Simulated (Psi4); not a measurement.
**Single-point calculation, with input and output: C2H7AlO**

- system: C2H7AlO, SMILES [CH3][Al]([CH3])[OH]
- method: TPSS/def2-SVP, RKS (Psi4 1.11)

The geometry comes from this level: PBE0-D4/def2-TZVP.

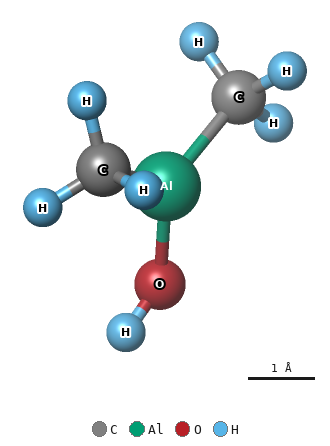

*The structure (ball-and-stick view, seen at a tilt). Sticks mark near contacts.*

### Input file (c2h7alo.dat)
```
memory 1.6 GB

molecule system {
  C     -0.015900     1.513700    -1.055700
  Al    -0.229400    -0.242300    -0.246600
  C      0.537500    -0.754200     1.475800
  O     -1.135900    -1.369900    -1.148400
  H      1.037800     1.807200    -1.105000
  H     -0.523000     2.283700    -0.464200
  H     -0.425500     1.548200    -2.067700
  H      1.530400    -1.197100     1.337200
  H     -0.068800    -1.495100     2.004500
  H      0.667000     0.108000     2.136200
  H     -1.308600    -2.259500    -0.845500
  units angstrom
  symmetry c1
}

set {
  reference rks
  puream true
  scf_type cd
  dft_radial_points 99
  dft_spherical_points 590
  cholesky_tolerance 1e-05
}

energy('tpss/def2-SVP')
```

Machine: 1 thread of Intel Xeon (Sapphire Rapids), 16 GiB of memory available, shared host.

Run as:
```bash
psi4 -n 1 c2h7alo.dat c2h7alo.out
```

### Output
```
Psi4 1.11 release

   => Loading Basis Set <=

    Name: DEF2-SVP
    Role: ORBITAL
    Keyword: BASIS

         ---------------------------------------------------------
                                   SCF
                              RKS Reference
                        1 Threads,   1525 MiB Core
         ---------------------------------------------------------

  ==> Geometry <==

    Molecular point group: c1
    Full point group: C1

    Geometry (in Angstrom), charge = 0, multiplicity = 1:

       Center              X                  Y                   Z               Mass
    ------------   -----------------  -----------------  -----------------  -----------------
         C            0.216198987555     1.764046194428    -0.799352537618    12.000000000000
         AL           0.002698987555     0.008046194428     0.009747462382    26.981538530000
         C            0.769598987555    -0.503853805572     1.732147462382    12.000000000000
         O           -0.903801012445    -1.119553805572    -0.892052537618    15.994914619570
         H            1.269898987555     2.057546194428    -0.848652537618     1.007825032230
         H           -0.290901012445     2.534046194428    -0.207852537618     1.007825032230
         H           -0.193401012445     1.798546194428    -1.811352537618     1.007825032230
         H            1.762498987555    -0.946753805572     1.593547462382     1.007825032230
         H            0.163298987555    -1.244753805572     2.260847462382     1.007825032230
         H            0.899098987555     0.358346194428     2.392547462382     1.007825032230
         H           -1.076501012445    -2.009153805572    -0.589152537618     1.007825032230

  Running in c1 symmetry.

  Rotational constants: A =      0.19935  B =      0.16598  C =      0.09369 [cm^-1]
  Rotational constants: A =   5976.25528  B =   4975.92339  C =   2808.74894 [MHz]
  Nuclear repulsion =  154.609069676539661

  Charge       = 0
  Multiplicity = 1
  Electrons    = 40
  Nalpha       = 20
  Nbeta        = 20

  ==> Algorithm <==

  SCF Algorithm Type is CD.
  DIIS enabled.
  MOM disabled.
  Fractional occupation disabled.
  Guess Type is SAD.
  Energy threshold   = 1.00e-06
  Density threshold  = 1.00e-06
  Integral threshold = 1.00e-12

  ==> Primary Basis <==

  Basis Set: DEF2-SVP
    Blend: DEF2-SVP
    Number of shells: 47
    Number of basis functions: 95
    Number of Cartesian functions: 99
    Spherical Harmonics?: true
    Max angular momentum: 2

  ==> DFT Potential <==

   => LibXC <=

    Version 7.1.2

   => Composite Functional: TPSS <=

    TPSS Meta-GGA XC Functional

    Deriv               =              1
    GGA                 =           TRUE
    Meta                =           TRUE

    Exchange Hybrid     =          FALSE
    MP2 Hybrid          =          FALSE

   => Exchange Functionals <=

    1.0000   XC_MGGA_X_TPSS

   => Correlation Functionals <=

    1.0000   XC_MGGA_C_TPSS

   => LibXC Density Thresholds  <==

    XC_MGGA_C_TPSS:  1.00E-15
    XC_MGGA_X_TPSS:  1.00E-15

   => Molecular Quadrature <=

    Radial Scheme          =       TREUTLER
    Pruning Scheme         =           NONE
    Nuclear Scheme         =       TREUTLER

    Blocking Scheme        =         OCTREE
    BS radius alpha        =              1
    Pruning alpha          =              1
    Radial Points          =             99
    Spherical Points       =            590
    Total Points           =         609490
    Total Blocks           =           4275
    Max Points             =            256
    Max Functions          =             94
    Weights Tolerance      =       1.00E-15

  ==> Integral Setup <==

RuntimeError:
Fatal Error: Disk algorithm for CD JK not implemented.

Printing out the relevant lines from the Psithon --> Python processed input file:
    core.set_global_option("PUREAM", "true")
    core.set_global_option("SCF_TYPE", "cd")
    core.set_global_option("DFT_RADIAL_POINTS", 99)
    core.set_global_option("DFT_SPHERICAL_POINTS", 590)
    core.set_global_option("CHOLESKY_TOLERANCE", 1e-05)
--> energy('tpss/def2-SVP')

!----------------------------------------------------------------------------------!
!                                                                                  !
! Fatal Error: Disk algorithm for CD JK not implemented.                           !
!                                                                                  !
!----------------------------------------------------------------------------------!

    Psi4 run time: 0:00:01.02
```

### What the run reported

```json
{"quantity": "outcome", "value": "refused by the program"}
```

### What went wrong

The program refused the input: “Fatal Error: Disk algorithm for CD JK not implemented.”

The Psi4 run behind this (11 atoms in its input) lasted 1.9 s of wall time on one thread of Intel Xeon Platinum 8488C (Sapphire Rapids). The machine was shared with other jobs, which can slow a run.
